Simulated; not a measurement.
**Run report: GeH₂OF₂, molecular dynamics (part 1 of 3)**

- system: GeH₂OF₂
- method: RKS B3LYP-D4/def2-SVP

It belongs to a series of runs on one base structure; here: dynamics from the start. Figures and captions count atoms from 1; the log counts them from 0 in places.

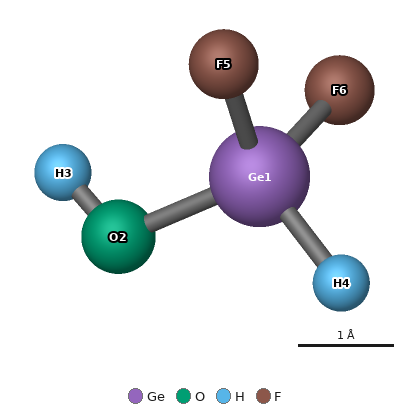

*The structure as given in the input (ball-and-stick view, seen at a tilt; atoms are numbered from 1 in the order of the input). Sticks mark near contacts.*

Bond lengths as drawn: F–Ge 1.73 Å, Ge–H 1.52 Å, Ge–O 1.75 Å and H–O 0.97 Å.

### Input
```yaml
crystal:
  periodic: [false, false, false]
  atoms:
    - { symbol: Ge, position_ang: [0.050974, -0.027989, 0.012717] }
    - { symbol: O, position_ang: [0.000283, -0.101215, 1.761903] }
    - { symbol: H, position_ang: [-0.893841, -0.132621, 2.131191] }
    - { symbol: H, position_ang: [1.485486, 0.019116, -0.486632] }
    - { symbol: F, position_ang: [-0.861446, 1.339666, -0.53246] }
    - { symbol: F, position_ang: [-0.811956, -1.378356, -0.644619] }
basis:
  gaussian: { orbitals: def2-SVP }
hamiltonian:
  xc: b3lyp
  dispersion: d4
md:
  timestep: 0.5
  n_steps: 150
  ensemble: nve
  temperature: 300.0
  initial_velocities: maxwell_boltzmann
  seed: 13879
```

Hardware: 1 thread of Arm Neoverse N1, 24 GiB of memory available, shared host.

Launched with:
```bash
dft run input.yaml --threads 1 --pin off --max-ram 2048MiB --backend cpu --events-out ev --progress --plain --runs-dir out
```

### Output
```
Engine: dft, aarch64-unknown-linux-gnu
Functional definition: B3LYP
  parameter a0 = 0.2
  parameter ax = 0.72
  parameter ac = 0.81
  exchange = (1 - a0 - ax)*slater_x + ax*b88_x + a0*exact_x
  correlation = (1 - ac)*vwn_rpa_c + ac*lyp_c
862 factors; integrals over basis functions are off by at most 3.7e-4 eV
mean field evaluation 1: about -64015.1302 eV, gradient 6.7e1 eV
mean field evaluation 2: about -63999.5647 eV, gradient 1.2e2 eV
mean field evaluation 4: about -64022.1866 eV, gradient 6.4e0 eV
mean field evaluation 8: about -64022.2643 eV, gradient 3.8e-2 eV
mean field -64022.26431414 eV, -2352.7748176952 hartree, gradient 3.7e-5 eV, S^2 0.000000; 0 other end points of the search recorded, 0 dependent functions left out
the calculation of the forces begins
reference -64022.26450493 eV, -2352.7748247067 hartree; 30, 30 occupied and 54, 54 virtual orbitals, 862 factors
md step     0: t =     0.00 fs  T =   300.0 K  F+E_penalty+E_count = -64022.41142835 eV  E_kin = 0.155112 eV  conserved = -64022.25631635 eV  (24 SCF iters)
these checks for a lower state are left out or cut short: starts, cluster_reference, orbital_swaps, neighbouring_geometries, increment
862 factors; integrals over basis functions are off by at most 3.7e-4 eV
mean field evaluation 16: about -64022.2494 eV, gradient 7.6e-1 eV
mean field -64022.26322794 eV, -2352.7747777782 hartree, gradient 9.4e-6 eV, S^2 0.000000; 0 other end points of the search recorded, 0 dependent functions left out
the calculation of the forces begins
reference -64022.26341856 eV, -2352.7747847834 hartree; 30, 30 occupied and 54, 54 virtual orbitals, 862 factors
md step     1: t =     0.50 fs  T =   298.0 K  F+E_penalty+E_count = -64022.41038357 eV  E_kin = 0.154062 eV  conserved = -64022.25632122 eV  (29 SCF iters, 3 dispersion substeps)
[... from here on the SCF iterations and repeated set-up lines of each step are left out, up to the last step ...]
md step     2: t =     1.00 fs  T =   291.9 K  F+E_penalty+E_count = -64022.40726131 eV  E_kin = 0.150949 eV  conserved = -64022.25631202 eV  (29 SCF iters, 3 dispersion substeps)
md step     3: t =     1.50 fs  T =   282.3 K  F+E_penalty+E_count = -64022.40225358 eV  E_kin = 0.145963 eV  conserved = -64022.25629036 eV  (27 SCF iters, 3 dispersion substeps)
md step     4: t =     2.00 fs  T =   269.8 K  F+E_penalty+E_count = -64022.39574019 eV  E_kin = 0.139478 eV  conserved = -64022.25626203 eV  (27 SCF iters, 3 dispersion substeps)
md step     5: t =     2.50 fs  T =   255.2 K  F+E_penalty+E_count = -64022.38819559 eV  E_kin = 0.131961 eV  conserved = -64022.25623453 eV  (27 SCF iters, 3 dispersion substeps)
md step     6: t =     3.00 fs  T =   239.6 K  F+E_penalty+E_count = -64022.38007254 eV  E_kin = 0.123859 eV  conserved = -64022.25621383 eV  (27 SCF iters, 3 dispersion substeps)
md step     7: t =     3.50 fs  T =   223.4 K  F+E_penalty+E_count = -64022.37170655 eV  E_kin = 0.115504 eV  conserved = -64022.25620285 eV  (27 SCF iters, 3 dispersion substeps)
md step     8: t =     4.00 fs  T =   207.1 K  F+E_penalty+E_count = -64022.36327228 eV  E_kin = 0.107072 eV  conserved = -64022.25620033 eV  (26 SCF iters, 3 dispersion substeps)
md step     9: t =     4.50 fs  T =   190.7 K  F+E_penalty+E_count = -64022.35480568 eV  E_kin = 0.098604 eV  conserved = -64022.25620160 eV  (27 SCF iters, 3 dispersion substeps)
md step    10: t =     5.00 fs  T =   174.2 K  F+E_penalty+E_count = -64022.34628035 eV  E_kin = 0.090080 eV  conserved = -64022.25620043 eV  (27 SCF iters, 3 dispersion substeps)
md step    11: t =     5.50 fs  T =   157.7 K  F+E_penalty+E_count = -64022.33770679 eV  E_kin = 0.081515 eV  conserved = -64022.25619197 eV  (27 SCF iters, 3 dispersion substeps)
md step    12: t =     6.00 fs  T =   141.3 K  F+E_penalty+E_count = -64022.32921136 eV  E_kin = 0.073037 eV  conserved = -64022.25617466 eV  (27 SCF iters, 3 dispersion substeps)
md step    13: t =     6.50 fs  T =   125.5 K  F+E_penalty+E_count = -64022.32106028 eV  E_kin = 0.064909 eV  conserved = -64022.25615143 eV  (27 SCF iters, 3 dispersion substeps)
md step    14: t =     7.00 fs  T =   111.2 K  F+E_penalty+E_count = -64022.31361522 eV  E_kin = 0.057487 eV  conserved = -64022.25612805 eV  (24 SCF iters, 3 dispersion substeps)
md step    15: t =     7.50 fs  T =    98.9 K  F+E_penalty+E_count = -64022.30724264 eV  E_kin = 0.051132 eV  conserved = -64022.25611039 eV  (23 SCF iters, 3 dispersion substeps)
md step    16: t =     8.00 fs  T =    89.2 K  F+E_penalty+E_count = -64022.30222193 eV  E_kin = 0.046121 eV  conserved = -64022.25610139 eV  (23 SCF iters, 3 dispersion substeps)
md step    17: t =     8.50 fs  T =    82.4 K  F+E_penalty+E_count = -64022.29869808 eV  E_kin = 0.042598 eV  conserved = -64022.25609993 eV  (23 SCF iters, 3 dispersion substeps)
md step    18: t =     9.00 fs  T =    78.5 K  F+E_penalty+E_count = -64022.29669767 eV  E_kin = 0.040596 eV  conserved = -64022.25610198 eV  (26 SCF iters, 3 dispersion substeps)
md step    19: t =     9.50 fs  T =    77.5 K  F+E_penalty+E_count = -64022.29618997 eV  E_kin = 0.040087 eV  conserved = -64022.25610339 eV  (23 SCF iters, 3 dispersion substeps)
md step    20: t =    10.00 fs  T =    79.4 K  F+E_penalty+E_count = -64022.29715169 eV  E_kin = 0.041049 eV  conserved = -64022.25610231 eV  (23 SCF iters, 3 dispersion substeps)
md step    21: t =    10.50 fs  T =    84.1 K  F+E_penalty+E_count = -64022.29959658 eV  E_kin = 0.043496 eV  conserved = -64022.25610018 eV  (22 SCF iters, 3 dispersion substeps)
md step    22: t =    11.00 fs  T =    91.8 K  F+E_penalty+E_count = -64022.30355424 eV  E_kin = 0.047453 eV  conserved = -64022.25610084 eV  (23 SCF iters, 3 dispersion substeps)
md step    23: t =    11.50 fs  T =   102.3 K  F+E_penalty+E_count = -64022.30901002 eV  E_kin = 0.052902 eV  conserved = -64022.25610814 eV  (23 SCF iters, 3 dispersion substeps)
md step    24: t =    12.00 fs  T =   115.5 K  F+E_penalty+E_count = -64022.31583865 eV  E_kin = 0.059713 eV  conserved = -64022.25612580 eV  (23 SCF iters, 3 dispersion substeps)
md step    25: t =    12.50 fs  T =   130.8 K  F+E_penalty+E_count = -64022.32375708 eV  E_kin = 0.067604 eV  conserved = -64022.25615304 eV  (28 SCF iters, 3 dispersion substeps)
md step    26: t =    13.00 fs  T =   147.3 K  F+E_penalty+E_count = -64022.33232949 eV  E_kin = 0.076143 eV  conserved = -64022.25618685 eV  (27 SCF iters, 3 dispersion substeps)
md step    27: t =    13.50 fs  T =   164.0 K  F+E_penalty+E_count = -64022.34101883 eV  E_kin = 0.084798 eV  conserved = -64022.25622041 eV  (28 SCF iters, 3 dispersion substeps)
md step    28: t =    14.00 fs  T =   179.9 K  F+E_penalty+E_count = -64022.34928116 eV  E_kin = 0.093033 eV  conserved = -64022.25624787 eV  (27 SCF iters, 3 dispersion substeps)
md step    29: t =    14.50 fs  T =   194.2 K  F+E_penalty+E_count = -64022.35666261 eV  E_kin = 0.100398 eV  conserved = -64022.25626477 eV  (27 SCF iters, 3 dispersion substeps)
md step    30: t =    15.00 fs  T =   206.2 K  F+E_penalty+E_count = -64022.36287035 eV  E_kin = 0.106600 eV  conserved = -64022.25627025 eV  (28 SCF iters, 3 dispersion substeps)
md step    31: t =    15.50 fs  T =   215.7 K  F+E_penalty+E_count = -64022.36778851 eV  E_kin = 0.111521 eV  conserved = -64022.25626741 eV  (26 SCF iters, 3 dispersion substeps)
md step    32: t =    16.00 fs  T =   222.8 K  F+E_penalty+E_count = -64022.37143544 eV  E_kin = 0.115174 eV  conserved = -64022.25626104 eV  (26 SCF iters, 3 dispersion substeps)
md step    33: t =    16.50 fs  T =   227.5 K  F+E_penalty+E_count = -64022.37388963 eV  E_kin = 0.117634 eV  conserved = -64022.25625581 eV  (26 SCF iters, 3 dispersion substeps)
md step    34: t =    17.00 fs  T =   230.1 K  F+E_penalty+E_count = -64022.37522259 eV  E_kin = 0.118969 eV  conserved = -64022.25625339 eV  (26 SCF iters, 3 dispersion substeps)
md step    35: t =    17.50 fs  T =   230.6 K  F+E_penalty+E_count = -64022.37547343 eV  E_kin = 0.119221 eV  conserved = -64022.25625232 eV  (26 SCF iters, 3 dispersion substeps)
md step    36: t =    18.00 fs  T =   229.0 K  F+E_penalty+E_count = -64022.37466940 eV  E_kin = 0.118420 eV  conserved = -64022.25624965 eV  (26 SCF iters, 3 dispersion substeps)
md step    37: t =    18.50 fs  T =   225.6 K  F+E_penalty+E_count = -64022.37286762 eV  E_kin = 0.116624 eV  conserved = -64022.25624342 eV  (26 SCF iters, 3 dispersion substeps)
md step    38: t =    19.00 fs  T =   220.4 K  F+E_penalty+E_count = -64022.37018194 eV  E_kin = 0.113948 eV  conserved = -64022.25623406 eV  (26 SCF iters, 3 dispersion substeps)
md step    39: t =    19.50 fs  T =   213.8 K  F+E_penalty+E_count = -64022.36677237 eV  E_kin = 0.110548 eV  conserved = -64022.25622436 eV  (26 SCF iters, 3 dispersion substeps)
md step    40: t =    20.00 fs  T =   206.1 K  F+E_penalty+E_count = -64022.36279889 eV  E_kin = 0.106581 eV  conserved = -64022.25621797 eV  (25 SCF iters, 3 dispersion substeps)
md step    41: t =    20.50 fs  T =   197.6 K  F+E_penalty+E_count = -64022.35836336 eV  E_kin = 0.102146 eV  conserved = -64022.25621731 eV  (26 SCF iters, 3 dispersion substeps)
md step    42: t =    21.00 fs  T =   188.1 K  F+E_penalty+E_count = -64022.35347080 eV  E_kin = 0.097249 eV  conserved = -64022.25622227 eV  (26 SCF iters, 3 dispersion substeps)
md step    43: t =    21.50 fs  T =   177.6 K  F+E_penalty+E_count = -64022.34803338 eV  E_kin = 0.091804 eV  conserved = -64022.25622952 eV  (26 SCF iters, 3 dispersion substeps)
md step    44: t =    22.00 fs  T =   165.7 K  F+E_penalty+E_count = -64022.34192407 eV  E_kin = 0.085691 eV  conserved = -64022.25623353 eV  (26 SCF iters, 3 dispersion substeps)
md step    45: t =    22.50 fs  T =   152.5 K  F+E_penalty+E_count = -64022.33506482 eV  E_kin = 0.078836 eV  conserved = -64022.25622891 eV  (26 SCF iters, 3 dispersion substeps)
md step    46: t =    23.00 fs  T =   137.9 K  F+E_penalty+E_count = -64022.32751516 eV  E_kin = 0.071303 eV  conserved = -64022.25621249 eV  (26 SCF iters, 3 dispersion substeps)
md step    47: t =    23.50 fs  T =   122.5 K  F+E_penalty+E_count = -64022.31952152 eV  E_kin = 0.063336 eV  conserved = -64022.25618580 eV  (26 SCF iters, 3 dispersion substeps)
md step    48: t =    24.00 fs  T =   107.0 K  F+E_penalty+E_count = -64022.31149452 eV  E_kin = 0.055340 eV  conserved = -64022.25615477 eV  (26 SCF iters, 3 dispersion substeps)
md step    49: t =    24.50 fs  T =    92.4 K  F+E_penalty+E_count = -64022.30391457 eV  E_kin = 0.047787 eV  conserved = -64022.25612799 eV  (23 SCF iters, 3 dispersion substeps)
md step    50: t =    25.00 fs  T =    79.5 K  F+E_penalty+E_count = -64022.29720001 eV  E_kin = 0.041088 eV  conserved = -64022.25611223 eV  (24 SCF iters, 3 dispersion substeps)
md step    51: t =    25.50 fs  T =    68.6 K  F+E_penalty+E_count = -64022.29160014 eV  E_kin = 0.035491 eV  conserved = -64022.25610952 eV  (23 SCF iters, 3 dispersion substeps)
md step    52: t =    26.00 fs  T =    60.0 K  F+E_penalty+E_count = -64022.28716184 eV  E_kin = 0.031046 eV  conserved = -64022.25611595 eV  (22 SCF iters, 3 dispersion substeps)
md step    53: t =    26.50 fs  T =    53.5 K  F+E_penalty+E_count = -64022.28378306 eV  E_kin = 0.027657 eV  conserved = -64022.25612592 eV  (23 SCF iters, 3 dispersion substeps)
md step    54: t =    27.00 fs  T =    48.7 K  F+E_penalty+E_count = -64022.28131002 eV  E_kin = 0.025177 eV  conserved = -64022.25613309 eV  (24 SCF iters, 3 dispersion substeps)
md step    55: t =    27.50 fs  T =    45.4 K  F+E_penalty+E_count = -64022.27963019 eV  E_kin = 0.023495 eV  conserved = -64022.25613506 eV  (24 SCF iters, 3 dispersion substeps)
md step    56: t =    28.00 fs  T =    43.7 K  F+E_penalty+E_count = -64022.27871062 eV  E_kin = 0.022577 eV  conserved = -64022.25613333 eV  (23 SCF iters, 3 dispersion substeps)
md step    57: t =    28.50 fs  T =    43.4 K  F+E_penalty+E_count = -64022.27857670 eV  E_kin = 0.022445 eV  conserved = -64022.25613160 eV  (24 SCF iters, 3 dispersion substeps)
md step    58: t =    29.00 fs  T =    44.7 K  F+E_penalty+E_count = -64022.27925537 eV  E_kin = 0.023122 eV  conserved = -64022.25613332 eV  (25 SCF iters, 3 dispersion substeps)
md step    59: t =    29.50 fs  T =    47.5 K  F+E_penalty+E_count = -64022.28072132 eV  E_kin = 0.024582 eV  conserved = -64022.25613962 eV  (25 SCF iters, 3 dispersion substeps)
md step    60: t =    30.00 fs  T =    51.7 K  F+E_penalty+E_count = -64022.28287834 eV  E_kin = 0.026730 eV  conserved = -64022.25614873 eV  (24 SCF iters, 3 dispersion substeps)
md step    61: t =    30.50 fs  T =    56.9 K  F+E_penalty+E_count = -64022.28558681 eV  E_kin = 0.029430 eV  conserved = -64022.25615641 eV  (26 SCF iters, 3 dispersion substeps)
md step    62: t =    31.00 fs  T =    63.0 K  F+E_penalty+E_count = -64022.28872620 eV  E_kin = 0.032568 eV  conserved = -64022.25615856 eV  (25 SCF iters, 3 dispersion substeps)
md step    63: t =    31.50 fs  T =    69.8 K  F+E_penalty+E_count = -64022.29225852 eV  E_kin = 0.036105 eV  conserved = -64022.25615323 eV  (26 SCF iters, 3 dispersion substeps)
md step    64: t =    32.00 fs  T =    77.6 K  F+E_penalty+E_count = -64022.29625672 eV  E_kin = 0.040114 eV  conserved = -64022.25614296 eV  (25 SCF iters, 3 dispersion substeps)
md step    65: t =    32.50 fs  T =    86.5 K  F+E_penalty+E_count = -64022.30086940 eV  E_kin = 0.044736 eV  conserved = -64022.25613374 eV  (25 SCF iters)
md step    66: t =    33.00 fs  T =    96.9 K  F+E_penalty+E_count = -64022.30622940 eV  E_kin = 0.050096 eV  conserved = -64022.25613295 eV  (26 SCF iters)
md step    67: t =    33.50 fs  T =   108.7 K  F+E_penalty+E_count = -64022.31234326 eV  E_kin = 0.056198 eV  conserved = -64022.25614548 eV  (26 SCF iters)
md step    68: t =    34.00 fs  T =   121.6 K  F+E_penalty+E_count = -64022.31901904 eV  E_kin = 0.062848 eV  conserved = -64022.25617096 eV  (26 SCF iters)
md step    69: t =    34.50 fs  T =   134.7 K  F+E_penalty+E_count = -64022.32587434 eV  E_kin = 0.069671 eV  conserved = -64022.25620360 eV  (26 SCF iters)
md step    70: t =    35.00 fs  T =   147.4 K  F+E_penalty+E_count = -64022.33242522 eV  E_kin = 0.076190 eV  conserved = -64022.25623492 eV  (26 SCF iters)
md step    71: t =    35.50 fs  T =   158.5 K  F+E_penalty+E_count = -64022.33821437 eV  E_kin = 0.081957 eV  conserved = -64022.25625780 eV  (26 SCF iters)
md step    72: t =    36.00 fs  T =   167.6 K  F+E_penalty+E_count = -64022.34291953 eV  E_kin = 0.086651 eV  conserved = -64022.25626902 eV  (26 SCF iters)
md step    73: t =    36.50 fs  T =   174.3 K  F+E_penalty+E_count = -64022.34639982 eV  E_kin = 0.090130 eV  conserved = -64022.25626987 eV  (26 SCF iters)
md step    74: t =    37.00 fs  T =   178.7 K  F+E_penalty+E_count = -64022.34867184 eV  E_kin = 0.092407 eV  conserved = -64022.25626494 eV  (26 SCF iters)
md step    75: t =    37.50 fs  T =   181.0 K  F+E_penalty+E_count = -64022.34983783 eV  E_kin = 0.093579 eV  conserved = -64022.25625921 eV  (26 SCF iters)
md step    76: t =    38.00 fs  T =   181.3 K  F+E_penalty+E_count = -64022.35000557 eV  E_kin = 0.093750 eV  conserved = -64022.25625596 eV  (26 SCF iters)
md step    77: t =    38.50 fs  T =   179.8 K  F+E_penalty+E_count = -64022.34923482 eV  E_kin = 0.092979 eV  conserved = -64022.25625576 eV  (26 SCF iters)
md step    78: t =    39.00 fs  T =   176.5 K  F+E_penalty+E_count = -64022.34752935 eV  E_kin = 0.091273 eV  conserved = -64022.25625633 eV  (25 SCF iters)
md step    79: t =    39.50 fs  T =   171.4 K  F+E_penalty+E_count = -64022.34487445 eV  E_kin = 0.088621 eV  conserved = -64022.25625384 eV  (26 SCF iters)
md step    80: t =    40.00 fs  T =   164.5 K  F+E_penalty+E_count = -64022.34129932 eV  E_kin = 0.085054 eV  conserved = -64022.25624490 eV  (26 SCF iters)
md step    81: t =    40.50 fs  T =   156.1 K  F+E_penalty+E_count = -64022.33693291 eV  E_kin = 0.080704 eV  conserved = -64022.25622903 eV  (26 SCF iters)
md step    82: t =    41.00 fs  T =   146.6 K  F+E_penalty+E_count = -64022.33201892 eV  E_kin = 0.075811 eV  conserved = -64022.25620767 eV  (26 SCF iters)
md step    83: t =    41.50 fs  T =   136.7 K  F+E_penalty+E_count = -64022.32688262 eV  E_kin = 0.070696 eV  conserved = -64022.25618651 eV  (26 SCF iters)
md step    84: t =    42.00 fs  T =   127.0 K  F+E_penalty+E_count = -64022.32185072 eV  E_kin = 0.065680 eV  conserved = -64022.25617093 eV  (26 SCF iters)
```

Run time: the B3LYP-D4/def2-SVP dynamics run behind this (6 atoms in its input) took 12 min (wall time) on one thread of Arm Neoverse N1. The machine was shared, so the time is rough. The program was a development build.
